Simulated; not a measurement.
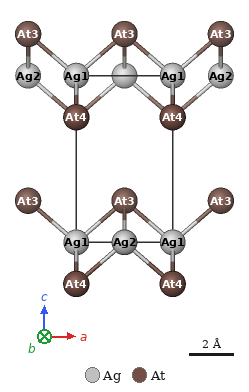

Starting structure of solid AgAt (built on the AgI-type type) (coarse preliminary run). A ball-and-stick model of the cell of the calculation, seen along the b axis.

Case: volume 38.271 Å^3/atom.

These are results of DFT PBEsol, scalar-relativistic, plane waves, PAW, not measurements.

Input
```yaml
crystal:
  lattice:
    - [4.4563787321, 0.0, 0.0]
    - [0.0, 4.4563787321, 0.0]
    - [0.0, 0.0, 7.7085044831]
  atoms:
    - { symbol: Ag, position: [0.0, 0.0, 0.0] }
    - { symbol: Ag, position: [0.5, 0.5, 0.0] }
    - { symbol: At, position: [0.5, 0.0, 0.2494821656] }
    - { symbol: At, position: [0.0, 0.5, 0.7505178344] }
basis:
  ecutwfc: 600
  ecutrho_ratio: 5
kpoints:
  mp_grid: { grid: [4, 4, 4] }
hamiltonian:
  xc: pbesol
scf:
  occupations: { method: gaussian, width: 0.05 }
output:
  forces: true
  stress: true
  eigenvalues: true
relax:
  f_tol: 0.01
  max_steps: 40
  cell: { stress_tol: 0.1, fix: [volume] }
```

Q: What does the optimiser find from here?

A: The largest moves relative to the cell, 0.005 Å, are those of At3 and At4. At3 goes along −c. Ag stays in place. The drawn cell changes at constant volume: a = b 4.456 → 4.429 Å (−0.6 %), c 7.709 → 7.803 Å (+1.2 %). The space group stays P4/nmm (No. 129). The energy falls by 1.0 meV per cell of the calculation in 3 accepted moves (4 points after the start). Largest force component: 0.016 eV/Å at the start, 0.0064 eV/Å at the end. The pressure goes from −0.49 to −0.47 GPa. At 1 point the geometry stayed and the basis and grid were re-selected for the new cell (energy shift of 0.1 meV per cell of the calculation at most each time). The run took of the order of 2.2 core-minutes on a shared host.

Final geometry:

```
Ag At
1.0
     4.42919    0.00000    0.00000
     0.00000    4.42919    0.00000
     0.00000    0.00000    7.80344
Ag At
2 2
Cartesian
  0.0000 4.4292 0.0000
  2.2146 2.2146 0.0000
  2.2146 0.0000 1.9418
  4.4292 2.2146 5.8617
```

After the run, drawn alike:

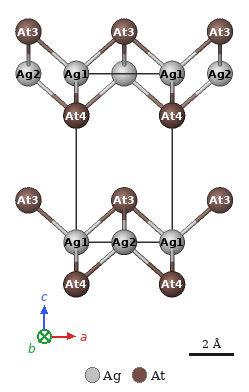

Limits of the set-up: the cutoff lies below the recommended one.
